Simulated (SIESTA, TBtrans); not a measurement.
# Green-function transport: 2 layers of CdO(001) between Ta(100) leads (relaxed at zero bias, lead layers held), first of a series, part 3 of 4

Aim: the trend of the conductance over a series that starts from 2 layers of CdO(001) between Ta(100) leads (relaxed at zero bias, lead layers held). The current runs along the third cell vector; the first and last atoms are layers of the leads.

SIESTA 5.4.2 and TBtrans 5.4.2; PBE, numerical atomic orbitals (DZP), PseudoDojo norm-conserving files converted to PSML; Green functions with half-infinite leads (the session's first sound run).

So far, conductance (G₀): step 5 (T(E) at 0 V, 16 atoms, case layers 2) 0.0514. Also open channels of the lead: step 5 2.56.

### Step 6. Self-consistent junction, 0 V, 19 atoms, case layers 3

This step: PBE, numerical atomic orbitals (DZP), PseudoDojo norm-conserving files converted to PSML; periodic run of the junction (SIESTA 5.4.2).

System of this step: 3 layers of CdO(001) between Ta(100) leads as built, then relaxed. The cell holds 19 atoms: 13 Ta, 3 O and 3 Cd. Its edges and angles: a = 3.320 Å, b = 3.320 Å, c = 29.020 Å, α = 90.0°, β = 90.0°, γ = 90.0°. Regions: left electrode layer, 4 atoms (4 Ta); scattering region, 11 atoms (5 Ta, 3 O and 3 Cd); right electrode layer, 4 atoms (4 Ta). The structure's axis is c.

Changed here: layers 3.

DEV.fdf reads:

```
SystemLabel DEV
NumberOfAtoms 19
NumberOfSpecies 3
%block ChemicalSpeciesLabel
  1 73 Ta
  2 8 O
  3 48 Cd
%endblock ChemicalSpeciesLabel
LatticeConstant 1.0 Ang
%block LatticeVectors
  3.320000 0.000000 0.000000
  0.000000 3.320000 0.000000
  0.000000 0.000000 29.020000
%endblock LatticeVectors
AtomicCoordinatesFormat Ang
%block AtomicCoordinatesAndAtomicSpecies
  0.000000 0.000000 0.830000 1
  1.660000 1.660000 2.490000 1
  0.000000 0.000000 4.150000 1
  1.660000 1.660000 5.810000 1
  0.000000 0.000000 7.549028 1
  1.660000 1.660000 9.061088 1
  1.660000 1.660000 11.200934 2
  0.000000 0.000000 11.060094 3
  0.000000 0.000000 13.663412 2
  1.660000 1.660000 13.678190 3
  1.660000 1.660000 16.125170 2
  0.000000 0.000000 16.292326 3
  1.660000 1.660000 18.260958 1
  0.000000 0.000000 19.766165 1
  1.660000 1.660000 21.485471 1
  0.000000 0.000000 23.210000 1
  1.660000 1.660000 24.870000 1
  0.000000 0.000000 26.530000 1
  1.660000 1.660000 28.190000 1
%endblock AtomicCoordinatesAndAtomicSpecies
XC.Functional GGA
XC.Authors PBE
PAO.BasisSize DZP
PAO.EnergyShift 0.01 Ry
PAO.SplitNorm 0.15
Mesh.Cutoff 300 Ry
ElectronicTemperature 300 K
Spin non-polarized
MaxSCFIterations 200
SCF.MustConverge true
SCF.DM.Tolerance 0.0001
SCF.H.Tolerance 0.001 eV
SCF.Mixer.Method Pulay
SCF.Mixer.Weight 0.05
SCF.Mixer.History 10
WriteMullikenPop 1
%block kgrid.MonkhorstPack
  8 0 0 0.0
  0 8 0 0.0
  0 0 2 0.0
%endblock kgrid.MonkhorstPack
%block TS.Elecs
  Left
  Right
%endblock TS.Elecs
%block TS.Elec.Left
  HS ELEC.TSHS
  DM-init bulk
  chemical-potential Left
  semi-inf-direction -A3
  electrode-position 1
  bulk true
  Eta 0.0001 eV
  Out-of-core true
  tbt.Out-of-core false
%endblock TS.Elec.Left
%block TS.Elec.Right
  HS ELEC.TSHS
  DM-init bulk
  chemical-potential Right
  semi-inf-direction +A3
  electrode-position end -1
  bulk true
  Eta 0.0001 eV
  Out-of-core true
  tbt.Out-of-core false
%endblock TS.Elec.Right
%block TS.ChemPots
  Left
  Right
%endblock TS.ChemPots
%block TS.ChemPot.Left
  mu V/2
  contour.eq
    begin
      C-Left
      T-Left
    end
%endblock TS.ChemPot.Left
%block TS.Contour.C-Left
  part circle
  from -130.0 eV + V/2 to -10 kT + V/2
  points 40
  method g-legendre
%endblock TS.Contour.C-Left
%block TS.Contour.T-Left
  part tail
  from prev to inf
  points 10
  method g-fermi
%endblock TS.Contour.T-Left
%block TS.ChemPot.Right
  mu -V/2
  contour.eq
    begin
      C-Right
      T-Right
    end
%endblock TS.ChemPot.Right
%block TS.Contour.C-Right
  part circle
  from -130.0 eV - V/2 to -10 kT - V/2
  points 40
  method g-legendre
%endblock TS.Contour.C-Right
%block TS.Contour.T-Right
  part tail
  from prev to inf
  points 10
  method g-fermi
%endblock TS.Contour.T-Right
TS.Elecs.Neglect.Principal true
TS.Contours.Eq.Pole 2.5 eV
%block TS.Contours.nEq
  neq
%endblock TS.Contours.nEq
%block TS.Contour.nEq.neq
  part line
  from -|V|/2 - 5 kT to |V|/2 + 5 kT
  delta 0.02 eV
  method mid-rule
%endblock TS.Contour.nEq.neq
Diag.ParallelOverK true
SaveElectrostaticPotential true
DM.UseSaveDM true
SolutionMethod diagon
TS.HS.Save true
```

Run with:

```bash
OMP_NUM_THREADS=1 mpirun -n 4 siesta DEV.fdf > s1.scf0.out
```

Log:

```text
[...]
initatomlists: Number of atoms, orbitals, and projectors:     19   343   509
siesta: k-grid: Number of k-points = 77
Attempting to read DM from file... Failed...
InitMesh: MESH = 36 x 36 x 320 = 414720
[...]
iscf     Eharris(eV)        E_KS(eV)     FreeEng(eV)     dDmax    Ef(eV) dHmax(eV)
[...]
scf:   25   -38677.903519   -38677.903536   -38677.938616  0.000256 -3.071271  0.004394
   scf:   26   -38677.903500   -38677.903518   -38677.938619  0.000281 -3.071478  0.001726
   scf:   27   -38677.903502   -38677.903510   -38677.938620  0.000099 -3.071577  0.001477
   scf:   28   -38677.903505   -38677.903508   -38677.938620  0.000040 -3.071637  0.000702
[...]
SCF Convergence by DM+H criterion
max |DM_out - DM_in|         :     0.0000402842
max |H_out - H_in|      (eV) :     0.0007024666
SCF cycle converged after 28 iterations
siesta:         Total =  -38677.903508
siesta:         Fermi =      -3.071637
Job completed
```

Wall time 2.2 min (4 MPI ranks of Arm Neoverse V1, shared host); peak memory 1.1 GiB.

This step gave:

```
free energy  : -38677.9386 eV
Fermi energy : -3.072 eV
orbitals     : 343
lead step    : 0.01262 eV
```

The potential energy less E_F, planar mean oscillates, so the rows of the table below give means over windows of 2.5 Å about each position, cut where the curve ends. Its first 14 maxima inside the range that stand out by 2 % of the span (Å: eV): 1.6: -6.95, 3.4: -6.98, 5.0: -6.99, 6.7: -5.80, 8.3: -9.80, 10.2: -3.36, 12.4: 1.12, 15.0: 1.08, 17.2: -3.61, 19.0: -9.85, 20.6: -6.10, 22.3: -6.10, 24.0: -6.95, 25.7: -6.98. Its first 14 minima: 0.8: -20.3, 2.4: -20.2, 4.2: -20.3, 5.8: -20.3, 7.5: -20.4, 9.1: -21.1, 11.1: -28.9, 13.7: -28.5, 16.2: -28.8, 18.3: -21.0, 19.8: -20.4, 21.5: -20.3, 23.2: -20.3, 24.8: -20.3.

Electrostatic, planar mean. The potential energy less E_F, planar mean by z; means over each step:

| z (Å) | potential energy less E_F, planar mean (eV) |
| --- | --- |
| 0.0 | -14.7 |
| 2.5 | -12.0 |
| 5.0 | -14.8 |
| 7.5 | -12.6 |
| 10.0 | -14.2 |
| 12.5 | -8.40 |
| 15.0 | -8.49 |
| 17.5 | -13.7 |
| 20.0 | -12.7 |
| 22.5 | -14.2 |
| 25.0 | -12.2 |
| 27.5 | -14.6 |

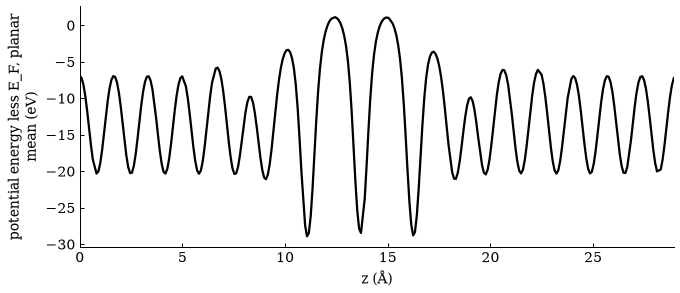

Potential energy less E_F, planar mean, plotted against z.

Counted from each run's Fermi level, the end layer's on-site energies lie 0.013 eV from those of the bulk electrode, a small step on average.

### Step 7. Transmission at zero bias, 19 atoms, case layers 3

This step: PBE, numerical atomic orbitals (DZP), PseudoDojo norm-conserving files converted to PSML; Hamiltonian of the periodic cell between leads' self-energies (TBtrans 5.4.2).

TBT.fdf reads:

```
TS.Voltage 0 eV
TBT.HS DEV.TSHS
%block TBT.k
  16 0 0 0.0
  0 16 0 0.0
  0 0 1 0.0
%endblock TBT.k
%block TBT.Contour.line
  from -1.02 eV to 1.02 eV
  delta 0.04 eV
  method mid-rule
%endblock TBT.Contour.line
TBT.T.Bulk true
TBT.DOS.Gf true
TBT.T.Eig 0
TBT.Elecs.Eta 0.0001 eV
%include DEV.fdf
```

Run with:

```bash
OMP_NUM_THREADS=1 mpirun -n 4 tbtrans TBT.fdf > s1.tbt0.out
```

Log:

```text
[set-up: chosen lines alone; mixer, timer, moment and ruler lines and repeats of a warning are left out throughout]
                           *  WELCOME TO TBtrans  *
reinit: Reading from file TBT.fdf
reinit: System Label: DEV
tbt: Number of transport k-points = 130
tbt: Electronic temperature (reference)             =  300.0000 K
tbt: No applied bias
tbt:           >> Electrodes <<
tbt: >> Left
tbt:   Chemical shift                               =    0.000000 eV
tbt:   Electronic temperature                       =  300.000000 K
[...]
tbt:   Chemical shift                               =    0.000000 eV
tbt:   Electronic temperature                       =  300.000000 K
tbt:   Electrode self-energy imaginary Eta          =  0.1000E-03 eV
ts:              >> TBtrans contour <<
 Left principal cell is perfect!
 Right principal cell is perfect!
Region (11): [A]-device
  [ 5 -- 15 ]
  [ 1 -- 4 ]
  [ 16 -- 19 ]
  [ 12 -- 15 ]
Region (3): [TRI] device region
tbt: [memory] sum of electrode and sparse: 10.611 MB
tbt: Estimated file size of DEV.TBT.nc: 8.759 MB
[...]
Currents (ensure entire Fermi function window):
Left -> Right, V [V] / I [A]:  0.00000     V /  0.00000     A
Left -> Right, V [V] / P [W]:  0.00000     V /  0.00000     W
```

Elapsed: 1.7 min, on 4 MPI ranks; peak memory 0.22 GiB.

One spin. Transmission against energy, zero at the Fermi level:

| energy (eV) | transmission |
| --- | --- |
| -1.000 | 0.0161 |
| -0.800 | 0.0196 |
| -0.600 | 0.00339 |
| -0.400 | 0.00533 |
| -0.200 | 0.0315 |
| 0.000 | 0.0499 |
| 0.200 | 0.0193 |
| 0.400 | 0.0300 |
| 0.520 | 0.0578 |
| 0.600 | 0.0343 |
| 0.640 | 0.0491 |
| 0.760 | 0.0556 |
| 0.800 | 0.0331 |
| 0.920 | 0.0830 |
| 1.000 | 0.0706 |

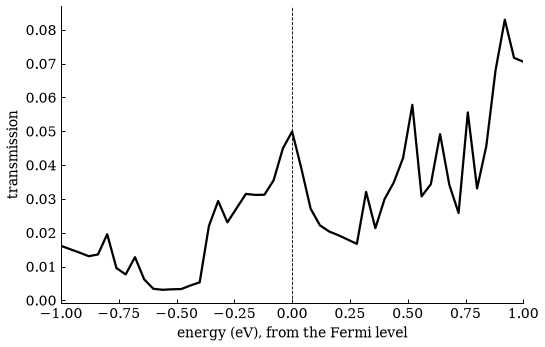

Transmission, plotted against energy.

The conductance is 0.0423 G0, 18 % under that of the case layers 2. That is a thermal mean; T at the Fermi level itself gives 0.0499 G0, and T(E) is not smooth near it. The layers next to the electrodes carry up to 4.7 times the density of states of their neighbours, as a mean over the energy window, which a clean join to the bulk electrodes would not give, so these densities of states aren't the junction's own. In two junctions of this kind that were run again with their own Hamiltonian in the electrode layers, the excess vanished and the conductance moved by 4 and 5 % (one of them with a smaller broadening too); single k-points can move more. Per area that is a resistance of 0.0336 Ω µm².

### Step 8. Transmission at zero bias, 20 atoms, case layers 4

System of this step: 4 layers of CdO(001) between Ta(100) leads as built, then relaxed. The cell holds 20 atoms: 12 Ta, 4 O and 4 Cd. Cell: a = 3.320 Å, b = 3.320 Å, c = 29.710 Å, α = 90.0°, β = 90.0°, γ = 90.0°. Regions: left electrode layer, 4 atoms (4 Ta); scattering region, 12 atoms (4 Ta, 4 O and 4 Cd); right electrode layer, 4 atoms (4 Ta). The structure's axis is c.

Changed here: layers 4. The self-consistent run for this step, of the same form as before, is left out; it ended after 31 cycles.

TBT.fdf is that of step 7.

Run with:

```bash
OMP_NUM_THREADS=1 mpirun -n 4 tbtrans TBT.fdf > s2.tbt0.out
```

Log:

```text
[set-up: chosen lines alone; mixer, timer, moment and ruler lines and repeats of a warning are left out throughout]
                           *  WELCOME TO TBtrans  *
reinit: Reading from file TBT.fdf
reinit: System Label: DEV
tbt: Number of transport k-points = 130
tbt: Electronic temperature (reference)             =  300.0000 K
tbt: No applied bias
tbt:           >> Electrodes <<
tbt: >> Left
tbt:   Chemical shift                               =    0.000000 eV
tbt:   Electronic temperature                       =  300.000000 K
[...]
tbt:   Chemical shift                               =    0.000000 eV
tbt:   Electronic temperature                       =  300.000000 K
tbt:   Electrode self-energy imaginary Eta          =  0.1000E-03 eV
ts:              >> TBtrans contour <<
 Left principal cell is perfect!
 Right principal cell is perfect!
Region (12): [A]-device
  [ 5 -- 16 ]
  [ 1 -- 4 ]
  [ 17 -- 20 ]
  [ 12 -- 16 ]
Region (4): [TRI] device region
tbt: [memory] sum of electrode and sparse: 10.386 MB
tbt: Estimated file size of DEV.TBT.nc: 9.088 MB
[...]
Currents (ensure entire Fermi function window):
Left -> Right, V [V] / I [A]:  0.00000     V /  0.00000     A
Left -> Right, V [V] / P [W]:  0.00000     V /  0.00000     W
```

Run time: 96 s. Hardware: 4 MPI ranks; peak memory 0.22 GiB.

One spin. The transmission by energy, zero at the Fermi level:

| energy (eV) | transmission |
| --- | --- |
| -1.000 | 0.00317 |
| -0.880 | 0.00163 |
| -0.760 | 0.00187 |
| -0.640 | 0.00649 |
| -0.520 | 0.0109 |
| -0.400 | 0.00218 |
| -0.360 | 0.0217 |
| -0.280 | 0.0132 |
| -0.160 | 0.00833 |
| -0.040 | 0.0356 |
| 0.000 | 0.0288 |
| 0.040 | 0.0126 |
| 0.160 | 0.0297 |
| 0.280 | 0.0369 |
| 0.400 | 0.0379 |
| 0.440 | 0.0441 |
| 0.520 | 0.0205 |
| 0.640 | 0.0228 |
| 0.680 | 0.0420 |
| 0.760 | 0.0178 |
| 0.880 | 0.0172 |
| 1.000 | 0.0480 |

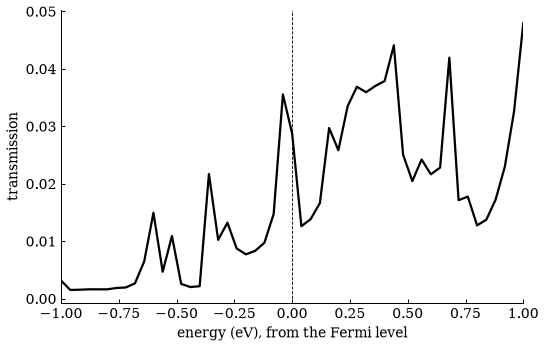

Transmission, plotted against energy.

The conductance is 0.0232 G0, 0.45 times that of the case layers 2. That is a thermal mean; T at the Fermi level itself gives 0.0288 G0, and T(E) is not smooth near it. Per area that is a resistance of 0.0612 Ω µm².

### Step 9. T(E) at 0 V, 23 atoms, case layers 5

System of this step: 5 layers of CdO(001) between Ta(100) leads as built, then relaxed. The cell holds 23 atoms: 13 Ta, 5 O and 5 Cd. Cell: a = 3.320 Å, b = 3.320 Å, c = 33.720 Å, α = 90.0°, β = 90.0°, γ = 90.0°. Regions: left electrode layer, 4 atoms (4 Ta); scattering region, 15 atoms (5 Ta, 5 O and 5 Cd); right electrode layer, 4 atoms (4 Ta). The structure's axis is c.

Changed here: layers 5. The self-consistent run for this step, of the same form as before, is left out; it ended after 32 cycles.

TBT.fdf is that of step 8.

Run with:

```bash
OMP_NUM_THREADS=1 mpirun -n 4 tbtrans TBT.fdf > s3.tbt0.out
```

Log:

```text
[set-up: chosen lines alone; mixer, timer, moment and ruler lines and repeats of a warning are left out throughout]
                           *  WELCOME TO TBtrans  *
reinit: Reading from file TBT.fdf
reinit: System Label: DEV
tbt: Number of transport k-points = 130
tbt: Electronic temperature (reference)             =  300.0000 K
tbt: No applied bias
tbt:           >> Electrodes <<
tbt: >> Left
tbt:   Chemical shift                               =    0.000000 eV
tbt:   Electronic temperature                       =  300.000000 K
[...]
tbt:   Chemical shift                               =    0.000000 eV
tbt:   Electronic temperature                       =  300.000000 K
tbt:   Electrode self-energy imaginary Eta          =  0.1000E-03 eV
ts:              >> TBtrans contour <<
 Left principal cell is perfect!
 Right principal cell is perfect!
Region (15): [A]-device
  [ 5 -- 19 ]
  [ 1 -- 4 ]
  [ 20 -- 23 ]
  [ 16 -- 19 ]
Region (4): [TRI] device region
tbt: [memory] sum of electrode and sparse: 11.335 MB
tbt: Estimated file size of DEV.TBT.nc: 10.379 MB
[...]
Currents (ensure entire Fermi function window):
Left -> Right, V [V] / I [A]:  0.00000     V /  0.00000     A
Left -> Right, V [V] / P [W]:  0.00000     V /  0.00000     W
```

Wall time 99 s (4 MPI ranks); peak memory 0.24 GiB.

One spin. The transmission by energy, zero at the Fermi level:

| energy (eV) | transmission |
| --- | --- |
| -1.000 | 0.00218 |
| -0.880 | 7.8e-4 |
| -0.760 | 4.3e-4 |
| -0.640 | 2.2e-4 |
| -0.520 | 6.9e-4 |
| -0.400 | 0.0136 |
| -0.280 | 0.00367 |
| -0.200 | 0.0320 |
| -0.160 | 0.0199 |
| -0.040 | 0.0349 |
| 0.000 | 0.0216 |
| 0.040 | 0.0379 |
| 0.120 | 0.0412 |
| 0.160 | 0.0400 |
| 0.280 | 0.0255 |
| 0.400 | 0.0127 |
| 0.520 | 0.00558 |
| 0.640 | 0.0279 |
| 0.760 | 0.00659 |
| 0.880 | 0.0374 |
| 1.000 | 0.0720 |

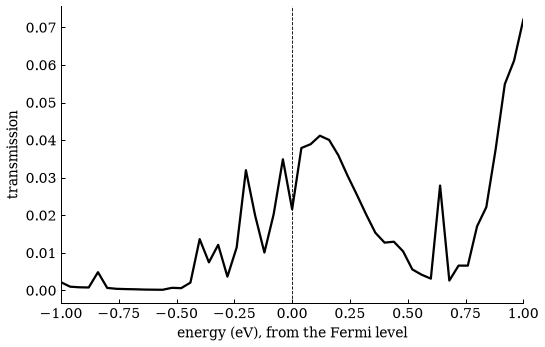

Transmission, plotted against energy.

The conductance is 0.0292 G0, 0.57 times that of the case layers 2. That is a thermal mean; T at the Fermi level itself gives 0.0216 G0, and T(E) is not smooth near it. The layers next to the electrodes carry up to 4.7 times the density of states of their neighbours, as a mean over the energy window, which a clean join to the bulk electrodes would not give, so these densities of states aren't the junction's own. In two junctions of this kind that were run again with their own Hamiltonian in the electrode layers, the excess vanished and the conductance moved by 4 and 5 % (one of them with a smaller broadening too); single k-points can move more. Per area that is a resistance of 0.0487 Ω µm².

### Step 10. T(E) at 0 V, 24 atoms, case layers 6

System of this step: 6 layers of CdO(001) between Ta(100) leads as built, then relaxed. The cell holds 24 atoms: 12 Ta, 6 O and 6 Cd. Cell: a = 3.320 Å, b = 3.320 Å, c = 34.410 Å, α = 90.0°, β = 90.0°, γ = 90.0°. Regions: left electrode layer, 4 atoms (4 Ta); scattering region, 16 atoms (4 Ta, 6 O and 6 Cd); right electrode layer, 4 atoms (4 Ta). The structure's axis is c.

Changed here: layers 6. The self-consistent run for this step, of the same form as before, is left out; it ended after 30 cycles.

TBT.fdf is that of step 9.

Run with:

```bash
OMP_NUM_THREADS=1 mpirun -n 4 tbtrans TBT.fdf > s4.tbt0.out
```

Log:

```text
[set-up: chosen lines alone; mixer, timer, moment and ruler lines and repeats of a warning are left out throughout]
                           *  WELCOME TO TBtrans  *
reinit: Reading from file TBT.fdf
reinit: System Label: DEV
tbt: Number of transport k-points = 130
tbt: Electronic temperature (reference)             =  300.0000 K
tbt: No applied bias
tbt:           >> Electrodes <<
tbt: >> Left
tbt:   Chemical shift                               =    0.000000 eV
tbt:   Electronic temperature                       =  300.000000 K
[...]
tbt:   Chemical shift                               =    0.000000 eV
tbt:   Electronic temperature                       =  300.000000 K
tbt:   Electrode self-energy imaginary Eta          =  0.1000E-03 eV
ts:              >> TBtrans contour <<
 Left principal cell is perfect!
 Right principal cell is perfect!
Region (16): [A]-device
  [ 5 -- 20 ]
  [ 1 -- 4 ]
  [ 21 -- 24 ]
  [ 16 -- 20 ]
Region (5): [TRI] device region
tbt: [memory] sum of electrode and sparse: 11.120 MB
tbt: Estimated file size of DEV.TBT.nc: 10.707 MB
[...]
Currents (ensure entire Fermi function window):
Left -> Right, V [V] / I [A]:  0.00000     V /  0.00000     A
Left -> Right, V [V] / P [W]:  0.00000     V /  0.00000     W
```

Run time: 1.7 min. Hardware: 4 MPI ranks; peak memory 0.24 GiB.

One spin. Table of transmission by energy, zero at the Fermi level:

| energy (eV) | transmission |
| --- | --- |
| -1.000 | 2.0e-4 |
| -0.920 | 2.3e-4 |
| -0.800 | 0.00102 |
| -0.720 | 2.5e-4 |
| -0.600 | 5.5e-4 |
| -0.520 | 1.5e-4 |
| -0.400 | 3.1e-4 |
| -0.320 | 0.0123 |
| -0.200 | 0.0128 |
| -0.160 | 0.0331 |
| -0.120 | 0.0330 |
| 0.000 | 0.0199 |
| 0.040 | 0.0715 |
| 0.120 | 0.0291 |
| 0.200 | 0.0194 |
| 0.320 | 0.0158 |
| 0.360 | 0.0265 |
| 0.400 | 0.0135 |
| 0.480 | 0.0226 |
| 0.600 | 0.00347 |
| 0.720 | 0.00965 |
| 0.800 | 0.0538 |
| 0.880 | 0.0187 |
| 1.000 | 0.0536 |

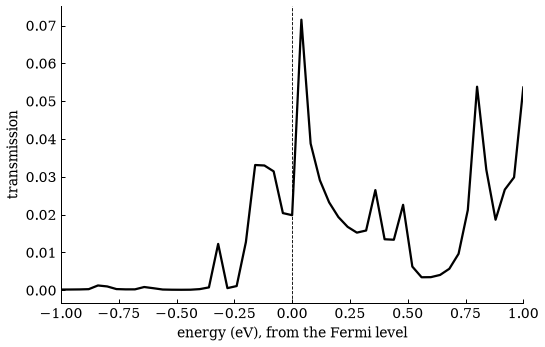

Transmission against energy.

The conductance is 0.0324 G0, 0.63 times that of the case layers 2. That is a thermal mean; T at the Fermi level itself gives 0.0199 G0, and T(E) is not smooth near it. Per area that is a resistance of 0.0439 Ω µm².

### Step 11. T(E) at 0 V, 27 atoms, case layers 7

System of this step: 7 layers of CdO(001) between Ta(100) leads as built, then relaxed. The cell holds 27 atoms: 13 Ta, 7 O and 7 Cd. Its edges and angles: a = 3.320 Å, b = 3.320 Å, c = 38.420 Å, α = 90.0°, β = 90.0°, γ = 90.0°. Regions: left electrode layer, 4 atoms (4 Ta); scattering region, 19 atoms (5 Ta, 7 O and 7 Cd); right electrode layer, 4 atoms (4 Ta). The structure's axis is c.

Changed here: layers 7. The self-consistent run for this step, of the same form as before, is left out; it ended after 29 cycles.

TBT.fdf is that of step 10.

Run with:

```bash
OMP_NUM_THREADS=1 mpirun -n 4 tbtrans TBT.fdf > s5.tbt0.out
```

Log:

```text
[set-up: chosen lines alone; mixer, timer, moment and ruler lines and repeats of a warning are left out throughout]
                           *  WELCOME TO TBtrans  *
reinit: Reading from file TBT.fdf
reinit: System Label: DEV
tbt: Number of transport k-points = 130
tbt: Electronic temperature (reference)             =  300.0000 K
tbt: No applied bias
tbt:           >> Electrodes <<
tbt: >> Left
tbt:   Chemical shift                               =    0.000000 eV
tbt:   Electronic temperature                       =  300.000000 K
[...]
tbt:   Chemical shift                               =    0.000000 eV
tbt:   Electronic temperature                       =  300.000000 K
tbt:   Electrode self-energy imaginary Eta          =  0.1000E-03 eV
ts:              >> TBtrans contour <<
 Left principal cell is perfect!
 Right principal cell is perfect!
Region (19): [A]-device
  [ 5 -- 23 ]
  [ 1 -- 4 ]
  [ 24 -- 27 ]
  [ 20 -- 23 ]
Region (5): [TRI] device region
tbt: [memory] sum of electrode and sparse: 12.052 MB
tbt: Estimated file size of DEV.TBT.nc: 11.998 MB
[...]
Currents (ensure entire Fermi function window):
Left -> Right, V [V] / I [A]:  0.00000     V /  0.00000     A
Left -> Right, V [V] / P [W]:  0.00000     V /  0.00000     W
```

It took 99 s on 4 MPI ranks; peak memory 0.24 GiB.

One spin. Transmission against energy, zero at the Fermi level:

| energy (eV) | transmission |
| --- | --- |
| -1.000 | 1.3e-4 |
| -0.800 | 7.7e-5 |
| -0.600 | 8.3e-5 |
| -0.400 | 1.5e-4 |
| -0.200 | 0.0149 |
| -0.040 | 0.0353 |
| 0.000 | 0.0330 |
| 0.200 | 0.0166 |
| 0.320 | 0.0207 |
| 0.400 | 0.0191 |
| 0.440 | 0.0277 |
| 0.560 | 0.0372 |
| 0.600 | 0.0181 |
| 0.800 | 0.0335 |
| 1.000 | 0.0501 |

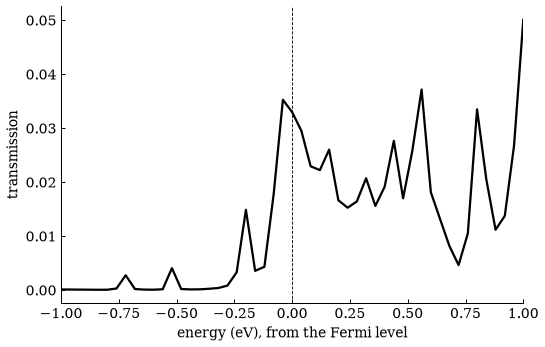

Transmission against energy.

The conductance is 0.0298 G0, 0.58 times that of the case layers 2. The layers next to the electrodes carry up to 8.0 times the density of states of their neighbours, as a mean over the energy window, which a clean join to the bulk electrodes would not give, so these densities of states aren't the junction's own. In two junctions of this kind that were run again with their own Hamiltonian in the electrode layers, the excess vanished and the conductance moved by 4 and 5 % (one of them with a smaller broadening too); single k-points can move more. Per area that is a resistance of 0.0478 Ω µm².

[end of part 3 of 4]

[Logs are printed without paths, hosts, clocks, repeated set-up lines and the standing remarks that a program may print on its own settings, such as how far it seeks lower states.]

[Hosts, paths, dates, database ids (printed as entryN), source tags and the programs' standing remarks are cut or masked in the printed files.]

[The hand estimate by Mott's formula is printed only where it lies within 25 % of the full integral.]
